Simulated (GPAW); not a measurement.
# Work function of B/Ir(100) at several levels, part 2 of 2

Aim: the work function of both faces of B/Ir(100), and its spread over functionals and bases.

GPAW 26.7.0; GPAW, PAW setups; slab in vacuum, relaxation (the session's first sound run).

So far, upper work function (eV): step 2 (relaxing the atoms, PBE, GPAW) 3.96; step 3 (plane waves, PBE) 3.96; step 4 (self-consistent run: xc = "vdW-DF2", GPAW, PAW setups, GPAW) 4.20; step 5 (self-consistent run: xc = "RPBE") 3.85.

## 6. Self-consistent run: xc = "revPBE"

The same geometry under revPBE, to see how far the functional moves the levels against the vacuum.

Input file run.py:

```python
import json
import numpy as np
from ase import Atoms
from gpaw import GPAW, PW

slab = Atoms(
    ['Ir', 'Ir', 'Ir', 'Ir', 'B'],
    positions=[
        [1.35765, 1.35765, 7.00000],
        [0.00000, 0.00000, 8.92000],
        [1.35765, 1.35765, 10.80162],
        [-0.00000, 0.00000, 12.99774],
        [1.35765, 1.35765, 13.77980]],
    cell=[[2.71529, 0.0, 0.0], [0.0, 2.71529, 0.0], [0.0, 0.0, 20.93307]],
    pbc=[True, True, False])

slab.calc = GPAW(mode=PW(500), xc='revPBE', kpts={'size': (12, 12, 1), 'gamma': True},
                 occupations={'name': 'fermi-dirac', 'width': 0.1}, nbands='200%',
                 convergence={'density': 1e-05}, maxiter=200,
                 poissonsolver={'dipolelayer': 'xy'},
                 symmetry={'tolerance': 1e-3}, txt='slab.txt')
result = {}
energy = slab.get_potential_energy()
fermi = slab.calc.get_fermi_level()
v = slab.calc.get_electrostatic_potential().mean((0, 1)) - fermi
n = slab.calc.get_pseudo_density().mean((0, 1))
L = slab.cell[2, 2]
z = np.arange(len(v)) * L / len(v)
low, high = slab.positions[:, 2].min(), slab.positions[:, 2].max()
below, above = np.interp([low - 4.8, high + 4.8], z, v)
slopes = [np.interp(x, z, np.gradient(v, z)) for x in (low - 4.8, high + 4.8)]
eps = np.array([[slab.calc.get_eigenvalues(k, s) for k in range(len(slab.calc.get_ibz_k_points()))]
                for s in range(slab.calc.get_number_of_spins())]) - fermi
top, bottom = eps[eps < 0].max(), eps[eps > 0].min()
dipole = slab.get_dipole_moment()[2]
print(f'energy {energy:.4f} eV, Fermi level {fermi:.4f} eV, dipole {dipole:.5f} e A')
print(f'potential 4.8 A off the faces, from the Fermi level: lower {below:.4f} eV, upper {above:.4f} eV')
print(f'slope of the potential there: lower {slopes[0]:.5f}, upper {slopes[1]:.5f} eV/A')
print(f'nearest levels on the mesh: {top:.4f} and {bottom:.4f} eV')
print('magnetic moment', round(slab.get_magnetic_moment(), 3))
result.update(energy=energy, fermi=fermi, dipole=dipole, below=below, above=above, slopes=slopes, edges=[top, bottom],
              z=z.tolist(), v=v.tolist(), n=n.tolist(), positions=slab.positions.tolist(),
              forces=slab.get_forces(apply_constraint=False).tolist(), moments=slab.get_magnetic_moments().tolist())
json.dump(result, open('result.json', 'w'))
```

Started as:

```sh
$ OMP_NUM_THREADS=1 OPENBLAS_NUM_THREADS=1 python run.py
```

Log:

```text
energy -39.6001 eV, Fermi level 3.2736 eV, dipole 0.05932 e A
potential 4.8 A off the faces, from the Fermi level: lower 5.3067 eV, upper 3.8523 eV
slope of the potential there: lower -0.00051, upper 0.00014 eV/A
nearest levels on the mesh: -0.0210 and 0.0070 eV
magnetic moment 0.0
```

The job ended after 3.7 min (1 thread of Arm Neoverse V1, shared host; peak memory 0.3 GiB).

This step gave:

```
dipole along the normal                    : 0.05932 e·Å
levels nearest the Fermi level on the mesh : -0.02099, 0.006963 eV from the Fermi level
upper work function                        : 3.852 eV
lower work function                        : 5.307 eV
```

The upper face's work function is 3.852 eV, against 3.961 eV in the first plane-wave PBE run at this geometry.

## 7. Self-consistent run: xc = "LDA"

The same geometry under LDA, to see how far the functional moves the levels against the vacuum.

run.py: that of step 6 with these lines changed.

```diff
@@ -16,3 +16,3 @@
 
-slab.calc = GPAW(mode=PW(500), xc='revPBE', kpts={'size': (12, 12, 1), 'gamma': True},
+slab.calc = GPAW(mode=PW(500), xc='LDA', kpts={'size': (12, 12, 1), 'gamma': True},
                  occupations={'name': 'fermi-dirac', 'width': 0.1}, nbands='200%',
```

Log:

```text
energy -48.1423 eV, Fermi level 2.8665 eV, dipole 0.06385 e A
potential 4.8 A off the faces, from the Fermi level: lower 5.7943 eV, upper 4.2287 eV
slope of the potential there: lower -0.00039, upper 0.00012 eV/A
nearest levels on the mesh: -0.0030 and 0.0081 eV
magnetic moment 0.0
```

It took 3.3 min on 1 thread; peak memory 0.31 GiB.

Numbers from this step:

* dipole along the normal: 0.06385 e·Å
* levels nearest the Fermi level on the mesh: -0.002967, 0.008147 eV from the Fermi level
* upper work function: 4.229 eV
* lower work function: 5.794 eV

The upper face's work function is 4.229 eV, against 3.961 eV in the first plane-wave PBE run at this geometry.

## 8. OptPBE vdW: xc = "optPBE-vdW"

The same geometry under optPBE-vdW, to see how far the functional moves the levels against the vacuum (the van der Waals functionals take revPBE setups).

run.py: that of step 7 with these lines changed.

```diff
@@ -16,3 +16,3 @@
 
-slab.calc = GPAW(mode=PW(500), xc='LDA', kpts={'size': (12, 12, 1), 'gamma': True},
+slab.calc = GPAW(mode=PW(500), xc='optPBE-vdW', kpts={'size': (12, 12, 1), 'gamma': True},
                  occupations={'name': 'fermi-dirac', 'width': 0.1}, nbands='200%',
```

Log:

```text
energy -108.2590 eV, Fermi level 3.0744 eV, dipole 0.05991 e A
potential 4.8 A off the faces, from the Fermi level: lower 5.6031 eV, upper 4.1343 eV
slope of the potential there: lower -0.00071, upper 0.00019 eV/A
nearest levels on the mesh: -0.0180 and 0.0052 eV
magnetic moment 0.0
```

It took 4.1 min on 1 thread; peak memory 0.43 GiB.

Numbers from this step:

* dipole along the normal: 0.05991 e·Å
* levels nearest the Fermi level on the mesh: -0.01795, 0.005156 eV from the Fermi level
* upper work function: 4.134 eV
* lower work function: 5.603 eV

The upper face's work function is 4.134 eV, against 3.961 eV in the first plane-wave PBE run at this geometry.

## 9. Real-space grid: mode = "fd"

A real-space grid is a second complete basis, so it checks the plane-wave result.

run.py: that of step 8 with these lines changed.

```diff
@@ -3,3 +3,3 @@
 from ase import Atoms
-from gpaw import GPAW, PW
+from gpaw import GPAW
 
@@ -16,3 +16,3 @@
 
-slab.calc = GPAW(mode=PW(500), xc='optPBE-vdW', kpts={'size': (12, 12, 1), 'gamma': True},
+slab.calc = GPAW(mode='fd', h=0.18, xc='PBE', kpts={'size': (12, 12, 1), 'gamma': True},
                  occupations={'name': 'fermi-dirac', 'width': 0.1}, nbands='200%',
```

Log:

```text
energy -41.9381 eV, Fermi level -4.7026 eV, dipole 0.06035 e A
potential 4.8 A off the faces, from the Fermi level: lower 5.4430 eV, upper 3.9620 eV
slope of the potential there: lower -0.00042, upper 0.00010 eV/A
nearest levels on the mesh: -0.0185 and 0.0083 eV
magnetic moment 0.0
```

Run time: 20 min. Hardware: 1 thread; peak memory 1.3 GiB.

Numbers from this step:

| Quantity | Value |
| --- | --- |
| dipole along the normal | 0.06035 e·Å |
| levels nearest the Fermi level on the mesh | -0.01852, 0.008255 eV from the Fermi level |
| upper work function | 3.962 eV |
| lower work function | 5.443 eV |

The electrostatic potential energy of an electron (without an applied field's), less the Fermi level, planar mean oscillates, so the rows of the table below give means over windows of 2 Å about each position, cut where the curve ends. Its maxima inside the range that stand out by 2 % of the span (Å: eV): 1.0: 5.44, 7.9: -4.33, 9.8: -5.20, 11.9: -1.81. Its minima: 7.0: -25.9, 8.9: -26.8, 10.8: -26.4, 13.1: -29.2.

Table of electrostatic potential energy of an electron (without an applied field's), less the Fermi level, planar mean by z; means over each step:

```tsv
z (Å)	electrostatic potential energy of an electron (without an applied field's), less the Fermi level, planar mean (eV)
0	5.41
2	5.44
4	5.39
6	-4.33
8	-15.0
10	-15.7
12	-11.9
14	-11.5
16	3.80
18	3.96
20	3.96
```

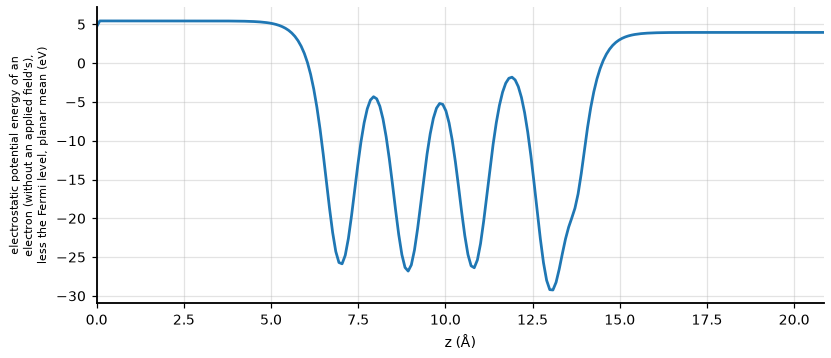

Electrostatic potential energy of an electron (without an applied field's), less the Fermi level, planar mean against z.

The upper face's work function is 3.962 eV, against 3.961 eV in the first plane-wave PBE run at this geometry.

## 10. Atomic orbitals: mode = "lcao"

Atom-centred orbitals end a few angstrom from the surface, which tests how much the density's tail matters.

run.py: that of step 9 with these lines changed.

```diff
@@ -16,4 +16,4 @@
 
-slab.calc = GPAW(mode='fd', h=0.18, xc='PBE', kpts={'size': (12, 12, 1), 'gamma': True},
-                 occupations={'name': 'fermi-dirac', 'width': 0.1}, nbands='200%',
+slab.calc = GPAW(mode='lcao', basis='dzp', h=0.18, xc='PBE', kpts={'size': (12, 12, 1), 'gamma': True},
+                 occupations={'name': 'fermi-dirac', 'width': 0.1}, nbands='120%',
                  convergence={'density': 1e-05}, maxiter=200,
```

Log:

```text
energy -40.3210 eV, Fermi level -4.7154 eV, dipole 0.06124 e A
potential 4.8 A off the faces, from the Fermi level: lower 5.4669 eV, upper 3.9639 eV
slope of the potential there: lower -0.00038, upper 0.00000 eV/A
nearest levels on the mesh: -0.0071 and 0.0044 eV
magnetic moment 0.0
```

Wall time 21 min (1 thread); peak memory 0.38 GiB.

Numbers from this step:

* dipole along the normal: 0.06124 e·Å
* levels nearest the Fermi level on the mesh: -0.007122, 0.004405 eV from the Fermi level
* upper work function: 3.964 eV
* lower work function: 5.467 eV

The upper face's work function is 3.964 eV, against 3.961 eV in the first plane-wave PBE run at this geometry.

## 11. The ladder

Times are for 1 thread of Arm Neoverse V1, shared host. Results by setting:

```tsv
no.	run	upper work function (eV)	lower work function (eV)	time	memory (GiB)
1	pw	3.961	5.443	3.4 min	0.3
2	vdW DF2	4.199	5.721	4.1 min	0.43
3	RPBE	3.845	5.288	3.7 min	0.3
4	revPBE	3.852	5.307	3.7 min	0.3
5	LDA	4.229	5.794	3.3 min	0.31
6	optPBE vdW	4.134	5.603	4.1 min	0.43
7	fd	3.962	5.443	20 min	1.3
8	lcao	3.964	5.467	21 min	0.38
```

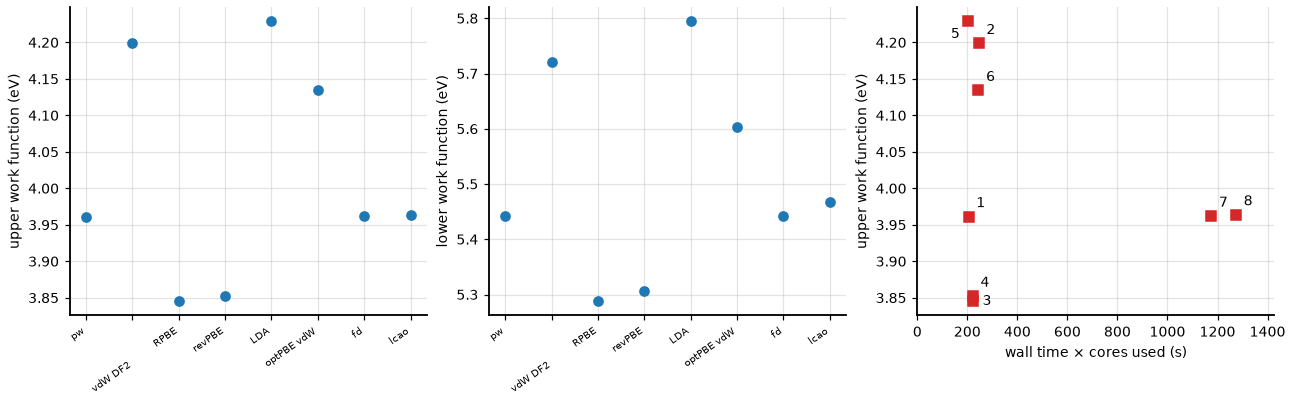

The series as plots; the last panel sets the first result against cost, with the runs numbered as in the table.

## 12. Side by side

Results and costs are gathered.

This step: comparison of work functions, dipole and cost (GPAW 26.7.0).

Ladder, by row:

```tsv
step	code	work function, upper (eV)	work function, lower (eV)	dipole (e Å)	wall time (s)	peak memory (GiB)	threads
pw	GPAW	3.961	5.443	0.06041	205.3	0.3	1
vdW-DF2	GPAW	4.199	5.721	0.0621	245.5	0.43	1
RPBE	GPAW	3.845	5.288	0.05883	223.9	0.3	1
revPBE	GPAW	3.852	5.307	0.05932	221.9	0.3	1
LDA	GPAW	4.229	5.794	0.06385	200.8	0.31	1
optPBE-vdW	GPAW	4.134	5.603	0.05991	244.5	0.43	1
fd	GPAW	3.962	5.443	0.06035	1175	1.32	1
lcao	GPAW	3.964	5.467	0.06124	1274	0.38	1
```

## 13. Outcome

| Item | Value |
| --- | --- |
| work function, upper and lower face | 3.961 and 5.443 eV |
| dipole along the normal | 0.0604 e Å |

What this shows: With plane waves and PBE the work function is 3.96 eV on the upper face and 5.44 eV on the lower. The two faces differ by 1.5 eV, the step that the slab's dipole makes (e p/(ε0 A) gives 1.5 eV), so the dipole layer is needed. Over the sound runs of the table the upper face's work function spans 3.845 (RPBE) to 4.229 eV (LDA). The cell of 7.37 Å² holds one B, started on one chosen site; other sites and coverages weren't tried. The in-plane lattice was kept as typed, which isn't the functional's own and leaves some strain; spin-orbit coupling and temperature are left out.

[Logs are printed without paths, hosts, clocks, repeated set-up lines and the standing remarks that a program may print on its own settings, such as how far it seeks lower states.]

[Hosts, paths, dates, database ids (printed as entryN), source tags and the programs' standing remarks are cut or masked in the printed files.]
